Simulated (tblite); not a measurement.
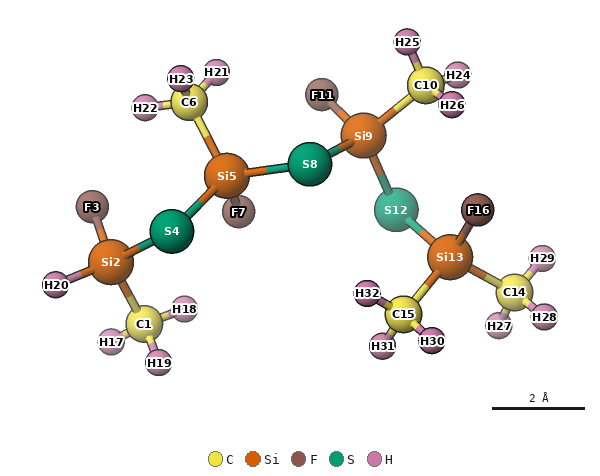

*The structure as given in the input (ball-and-stick view, seen on its broad side; atoms are numbered from 1 in the order of the input).*

Bond lengths as drawn: C–H 1.08 to 1.10 Å, C–Si 1.83 to 1.85 Å, F–Si 1.58 to 1.61 Å, H–Si 1.49 Å and S–Si 2.12 to 2.14 Å.

**Run report: C₅H₁₆F₄S₃Si₄, geometry relaxation (part 1 of 3)**

- system: C₅H₁₆F₄S₃Si₄, SMILES C[Si@H](F)S[Si@](C)(F)S[Si@](C)(F)S[Si](C)(C)F
- method: GFN2-xTB geometry optimisation, gas phase (tblite 0.8.0)

The run did not end well.

Output
```
step      E/eV     max force
  0   -1491.74790    1.879
  1   -1491.91673    0.573
  2   -1491.94413    0.370
  3   -1491.96470    0.390
  4   -1491.98360    0.329
  5   -1491.99845    0.283
  6   -1492.01305    0.361
  7   -1492.02784    0.336
  8   -1492.03939    0.239
  9   -1492.04698    0.214
 10   -1492.05253    0.177
 11   -1492.05814    0.164
 12   -1492.06343    0.175
 13   -1492.06717    0.120
 14   -1492.06982    0.096
 15   -1492.07237    0.097
 16   -1492.07512    0.139
 17   -1492.07779    0.133
 18   -1492.07965    0.078
 19   -1492.08068    0.063
 20   -1492.08156    0.067
 21   -1492.08280    0.110
 22   -1492.08435    0.133
 23   -1492.08571    0.102
 24   -1492.08653    0.056
 25   -1492.08702    0.048
 26   -1492.08752    0.063
 27   -1492.08817    0.078
 28   -1492.08887    0.065
 29   -1492.08951    0.045
 30   -1492.09009    0.041
 31   -1492.09067    0.061
 32   -1492.09120    0.058
 33   -1492.09165    0.042
 34   -1492.09207    0.042
 35   -1492.09257    0.054
 36   -1492.09315    0.066
 37   -1492.09371    0.049
 38   -1492.09417    0.051
 39   -1492.09459    0.041
 40   -1492.09503    0.058
 41   -1492.09544    0.051
 42   -1492.09580    0.036
 43   -1492.09580    0.036
 44   -1492.09599    0.033
 45   -1492.09663    0.032
 46   -1492.09678    0.034
 47   -1492.09729    0.035
 48   -1492.09758    0.037
 49   -1492.09793    0.047
 50   -1492.09818    0.041
 51   -1492.09847    0.031
 52   -1492.09879    0.033
 53   -1492.09916    0.042
 54   -1492.09953    0.049
 55   -1492.09989    0.043
 56   -1492.10028    0.047
 57   -1492.10070    0.038
 58   -1492.10111    0.044
 59   -1492.10144    0.036
 60   -1492.10175    0.037
 61   -1492.10211    0.042
 62   -1492.10260    0.054
 63   -1492.10316    0.057
 64   -1492.10369    0.051
 65   -1492.10418    0.049
 66   -1492.10474    0.059
 67   -1492.10543    0.083
 68   -1492.10616    0.070
 69   -1492.10680    0.048
 70   -1492.10741    0.050
 71   -1492.10815    0.076
 72   -1492.10907    0.091
 73   -1492.10994    0.066
 74   -1492.11060    0.053
 75   -1492.11118    0.056
 76   -1492.11190    0.084
 77   -1492.11288    0.092
 78   -1492.11393    0.090
 79   -1492.11484    0.064
 80   -1492.11557    0.063
 81   -1492.11627    0.079
 82   -1492.11705    0.062
 83   -1492.11784    0.052
 84   -1492.11858    0.049
 85   -1492.11936    0.075
 86   -1492.12034    0.084
 87   -1492.12145    0.066
 88   -1492.12248    0.065
 89   -1492.12318    0.057
 90   -1492.12363    0.052
 91   -1492.12393    0.044
 92   -1492.12420    0.043
 93   -1492.12444    0.035
 94   -1492.12467    0.038
 95   -1492.12486    0.037
 96   -1492.12518    0.040
 97   -1492.12556    0.046
 98   -1492.12599    0.052
 99   -1492.12636    0.039
100   -1492.12670    0.035
101   -1492.12708    0.051
102   -1492.12756    0.063
103   -1492.12805    0.055
104   -1492.12843    0.037
105   -1492.12868    0.039
106   -1492.12889    0.037
107   -1492.12916    0.041
108   -1492.12950    0.046
109   -1492.12991    0.047
110   -1492.13033    0.033
111   -1492.13070    0.047
112   -1492.13096    0.038
113   -1492.13115    0.025
114   -1492.13132    0.028
115   -1492.13154    0.040
116   -1492.13185    0.052
117   -1492.13227    0.041
118   -1492.13258    0.035
119   -1492.13294    0.035
120   -1492.13343    0.052
121   -1492.13413    0.070
122   -1492.13483    0.062
123   -1492.13540    0.041
124   -1492.13585    0.039
125   -1492.13635    0.052
126   -1492.13695    0.047
127   -1492.13780    0.038
128   -1492.13817    0.036
129   -1492.13859    0.038
130   -1492.13897    0.044
131   -1492.13937    0.041
132   -1492.13973    0.038
133   -1492.14006    0.035
134   -1492.14031    0.027
135   -1492.14049    0.032
136   -1492.14063    0.029
137   -1492.14081    0.031
138   -1492.14106    0.026
139   -1492.14145    0.031
140   -1492.14178    0.031
141   -1492.14214    0.036
142   -1492.14251    0.033
143   -1492.14288    0.043
144   -1492.14323    0.044
145   -1492.14357    0.040
146   -1492.14395    0.044
147   -1492.14438    0.038
148   -1492.14469    0.036
149   -1492.14493    0.043
150   -1492.14521    0.043
151   -1492.14559    0.047
152   -1492.14604    0.046
153   -1492.14642    0.033
154   -1492.14669    0.030
155   -1492.14693    0.028
156   -1492.14721    0.039
157   -1492.14750    0.040
158   -1492.14774    0.033
159   -1492.14790    0.027
160   -1492.14806    0.033
161   -1492.14828    0.036
162   -1492.14849    0.035
163   -1492.14870    0.038
164   -1492.14887    0.029
165   -1492.14904    0.030
166   -1492.14922    0.032
167   -1492.14939    0.029
168   -1492.14952    0.023
169   -1492.14964    0.024
170   -1492.14973    0.022
171   -1492.14983    0.024
172   -1492.14993    0.025
173   -1492.15002    0.021
174   -1492.15010    0.025
175   -1492.15020    0.023
176   -1492.15031    0.024
177   -1492.15044    0.023
178   -1492.15053    0.019
179   -1492.15060    0.015
180   -1492.15066    0.018
181   -1492.15072    0.016
182   -1492.15078    0.019
183   -1492.15085    0.019
184   -1492.15093    0.021
185   -1492.15099    0.017
186   -1492.15104    0.012
187   -1492.15108    0.014
188   -1492.15111    0.014
189   -1492.15115    0.019
190   -1492.15120    0.017
191   -1492.15124    0.013
192   -1492.15128    0.013
193   -1492.15133    0.018
194   -1492.15141    0.024
195   -1492.15150    0.023
196   -1492.15160    0.017
197   -1492.15168    0.018
198   -1492.15175    0.021
199   -1492.15184    0.026
200   -1492.15193    0.025
201   -1492.15201    0.021
202   -1492.15207    0.015
203   -1492.15212    0.017
204   -1492.15217    0.020
205   -1492.15225    0.020
206   -1492.15233    0.023
207   -1492.15240    0.021
208   -1492.15245    0.017
209   -1492.15250    0.015
210   -1492.15257    0.025
211   -1492.15267    0.030
212   -1492.15278    0.024
213   -1492.15287    0.017
214   -1492.15293    0.015
215   -1492.15299    0.015
216   -1492.15305    0.014
217   -1492.15312    0.014
218   -1492.15321    0.018
219   -1492.15331    0.018
220   -1492.15342    0.023
221   -1492.15352    0.018
222   -1492.15359    0.018
223   -1492.15365    0.018
224   -1492.15373    0.019
225   -1492.15382    0.022
226   -1492.15391    0.021
227   -1492.15399    0.019
228   -1492.15410    0.020
229   -1492.15424    0.031
230   -1492.15445    0.038
231   -1492.15464    0.030
232   -1492.15475    0.026
233   -1492.15483    0.015
234   -1492.15490    0.014
235   -1492.15502    0.017
236   -1492.15512    0.015
237   -1492.15520    0.013
238   -1492.15526    0.014
239   -1492.15531    0.014
240   -1492.15537    0.013
241   -1492.15543    0.014
242   -1492.15548    0.014
243   -1492.15554    0.015
244   -1492.15559    0.015
245   -1492.15564    0.018
246   -1492.15569    0.018
247   -1492.15575    0.012
248   -1492.15580    0.014
249   -1492.15586    0.016
250   -1492.15594    0.023
251   -1492.15604    0.027
252   -1492.15615    0.021
253   -1492.15625    0.022
254   -1492.15633    0.031
255   -1492.15642    0.037
256   -1492.15652    0.027
257   -1492.15665    0.019
258   -1492.15671    0.019
259   -1492.15681    0.022
260   -1492.15690    0.025
261   -1492.15702    0.023
262   -1492.15712    0.021
263   -1492.15719    0.017
264   -1492.15725    0.017
265   -1492.15730    0.015
266   -1492.15736    0.019
267   -1492.15742    0.018
268   -1492.15748    0.018
269   -1492.15754    0.022
270   -1492.15760    0.019
271   -1492.15766    0.020
272   -1492.15772    0.019
273   -1492.15779    0.019
274   -1492.15795    0.029
275   -1492.15804    0.027
276   -1492.15816    0.019
277   -1492.15824    0.019
278   -1492.15833    0.026
279   -1492.15844    0.040
280   -1492.15860    0.041
281   -1492.15874    0.037
282   -1492.15884    0.029
283   -1492.15895    0.023
284   -1492.15905    0.027
285   -1492.15921    0.026
286   -1492.15930    0.017
287   -1492.15936    0.017
288   -1492.15942    0.023
289   -1492.15950    0.027
290   -1492.15961    0.025
291   -1492.15971    0.017
292   -1492.15978    0.017
293   -1492.15983    0.014
294   -1492.15989    0.020
295   -1492.15997    0.020
296   -1492.16006    0.021
297   -1492.16015    0.022
298   -1492.16022    0.020
299   -1492.16030    0.021
300   -1492.16039    0.016
301   -1492.16051    0.020
302   -1492.16060    0.024
303   -1492.16073    0.027
304   -1492.16087    0.029
305   -1492.16100    0.021
306   -1492.16112    0.023
307   -1492.16123    0.025
308   -1492.16136    0.027
309   -1492.16148    0.028
310   -1492.16159    0.019
311   -1492.16167    0.018
312   -1492.16174    0.019
313   -1492.16181    0.020
314   -1492.16188    0.016
315   -1492.16194    0.017
316   -1492.16201    0.015
317   -1492.16207    0.018
318   -1492.16213    0.019
319   -1492.16219    0.017
320   -1492.16226    0.017
321   -1492.16232    0.018
322   -1492.16237    0.015
323   -1492.16242    0.014
324   -1492.16248    0.016
325   -1492.16253    0.017
326   -1492.16257    0.012
327   -1492.16260    0.013
328   -1492.16264    0.014
329   -1492.16270    0.015
330   -1492.16278    0.019
331   -1492.16287    0.017
332   -1492.16293    0.014
333   -1492.16296    0.010
334   -1492.16299    0.010
335   -1492.16302    0.012
336   -1492.16306    0.010
337   -1492.16309    0.011
338   -1492.16312    0.011
339   -1492.16315    0.010
340   -1492.16318    0.013
341   -1492.16322    0.012
342   -1492.16325    0.012
343   -1492.16327    0.012
344   -1492.16330    0.012
345   -1492.16332    0.011
346   -1492.16335    0.011
347   -1492.16339    0.014
348   -1492.16342    0.017
349   -1492.16346    0.016
350   -1492.16349    0.010
351   -1492.16351    0.009
352   -1492.16353    0.010
353   -1492.16355    0.014
354   -1492.16358    0.012
355   -1492.16360    0.008
356   -1492.16361    0.008
357   -1492.16363    0.011
358   -1492.16365    0.012
359   -1492.16366    0.008
360   -1492.16367    0.006
361   -1492.16368    0.009
362   -1492.16370    0.010
363   -1492.16371    0.009
364   -1492.16372    0.005
365   -1492.16373    0.006
366   -1492.16374    0.007
367   -1492.16375    0.008
368   -1492.16377    0.008
369   -1492.16378    0.007
370   -1492.16379    0.006
371   -1492.16380    0.006
372   -1492.16381    0.007
373   -1492.16382    0.008
374   -1492.16383    0.008
375   -1492.16384    0.005
376   -1492.16385    0.006
377   -1492.16386    0.007
378   -1492.16387    0.010
379   -1492.16388    0.010
380   -1492.16389    0.006
381   -1492.16390    0.008
382   -1492.16391    0.007
383   -1492.16392    0.010
384   -1492.16393    0.008
385   -1492.16394    0.007
386   -1492.16395    0.007
387   -1492.16396    0.006
388   -1492.16397    0.007
389   -1492.16398    0.006
390   -1492.16398    0.007
391   -1492.16399    0.009
392   -1492.16400    0.009
393   -1492.16401    0.007
394   -1492.16403    0.008
395   -1492.16405    0.010
396   -1492.16407    0.011
397   -1492.16409    0.012
398   -1492.16411    0.010
399   -1492.16414    0.012
400   -1492.16416    0.008
401   -1492.16419    0.009
402   -1492.16421    0.009
403   -1492.16422    0.009
404   -1492.16424    0.009
405   -1492.16425    0.009
406   -1492.16426    0.008
407   -1492.16427    0.008
408   -1492.16428    0.008
409   -1492.16430    0.010
410   -1492.16431    0.008
411   -1492.16432    0.007
412   -1492.16433    0.008
413   -1492.16434    0.008
414   -1492.16435    0.007
415   -1492.16436    0.006
416   -1492.16437    0.006
417   -1492.16438    0.009
418   -1492.16440    0.010
419   -1492.16441    0.008
420   -1492.16443    0.007
421   -1492.16444    0.008
422   -1492.16446    0.012
423   -1492.16448    0.013
424   -1492.16449    0.010
425   -1492.16451    0.006
426   -1492.16451    0.005
427   -1492.16452    0.006
428   -1492.16453    0.009
429   -1492.16454    0.012
430   -1492.16455    0.010
431   -1492.16457    0.007
432   -1492.16458    0.007
433   -1492.16459    0.006
434   -1492.16459    0.007
435   -1492.16460    0.006
436   -1492.16461    0.007
437   -1492.16462    0.008
438   -1492.16462    0.006
439   -1492.16463    0.006
440   -1492.16464    0.007
441   -1492.16465    0.007
442   -1492.16466    0.007
443   -1492.16466    0.006
444   -1492.16466    0.005
445   -1492.16467    0.007
446   -1492.16468    0.009
447   -1492.16470    0.010
448   -1492.16471    0.009
449   -1492.16472    0.007
450   -1492.16473    0.007
451   -1492.16474    0.009
452   -1492.16475    0.010
453   -1492.16477    0.009
454   -1492.16478    0.007
455   -1492.16479    0.006
456   -1492.16480    0.007
457   -1492.16481    0.007
458   -1492.16482    0.007
459   -1492.16483    0.006
460   -1492.16484    0.007
461   -1492.16485    0.010
462   -1492.16486    0.009
463   -1492.16486    0.006
464   -1492.16487    0.007
465   -1492.16488    0.007
466   -1492.16489    0.007
467   -1492.16491    0.008
468   -1492.16492    0.007
469   -1492.16494    0.007
470   -1492.16495    0.007
471   -1492.16496    0.009
472   -1492.16498    0.011
473   -1492.16500    0.011
474   -1492.16502    0.010
475   -1492.16504    0.010
476   -1492.16507    0.011
477   -1492.16510    0.013
478   -1492.16513    0.014
479   -1492.16517    0.018
480   -1492.16521    0.020
481   -1492.16525    0.018
482   -1492.16529    0.019
483   -1492.16534    0.017
484   -1492.16540    0.019
485   -1492.16545    0.018
486   -1492.16551    0.020
487   -1492.16556    0.021
488   -1492.16562    0.018
489   -1492.16567    0.019
490   -1492.16574    0.017
491   -1492.16582    0.017
492   -1492.16591    0.025
493   -1492.16599    0.031
494   -1492.16607    0.028
495   -1492.16613    0.022
496   -1492.16621    0.018
497   -1492.16628    0.017
498   -1492.16653    0.026
499   -1492.16664    0.021
500   -1492.16679    0.020
501   -1492.16699    0.024
502   -1492.16714    0.021
503   -1492.16726    0.022
504   -1492.16738    0.021
505   -1492.16737    0.046
506   -1492.16759    0.017
507   -1492.16770    0.018
508   -1492.16792    0.020
509   -1492.16803    0.017
510   -1492.16815    0.030
511   -1492.16832    0.028
512   -1492.16861    0.038
513   -1492.16880    0.041
514   -1492.16910    0.038
515   -1492.16938    0.033
516   -1492.16956    0.039
517   -1492.16980    0.040
518   -1492.17004    0.030
519   -1492.17025    0.028
520   -1492.17041    0.029
521   -1492.17071    0.033
522   -1492.17100    0.037
523   -1492.17122    0.039
524   -1492.17142    0.038
525   -1492.17159    0.027
526   -1492.17184    0.030
527   -1492.17196    0.031
528   -1492.17215    0.023
529   -1492.17228    0.021
530   -1492.17243    0.025
531   -1492.17261    0.029
532   -1492.17282    0.030
533   -1492.17302    0.028
534   -1492.17316    0.022
535   -1492.17329    0.023
536   -1492.17342    0.022
537   -1492.17360    0.023
538   -1492.17378    0.026
539   -1492.17396    0.027
540   -1492.17411    0.023
541   -1492.17424    0.018
542   -1492.17434    0.023
543   -1492.17444    0.020
```

Run time: the GFN2-xTB geometry optimisation behind this (32 atoms in its input) lasted 15 s of wall time on one thread of Arm Neoverse V2. The host was shared with other jobs.
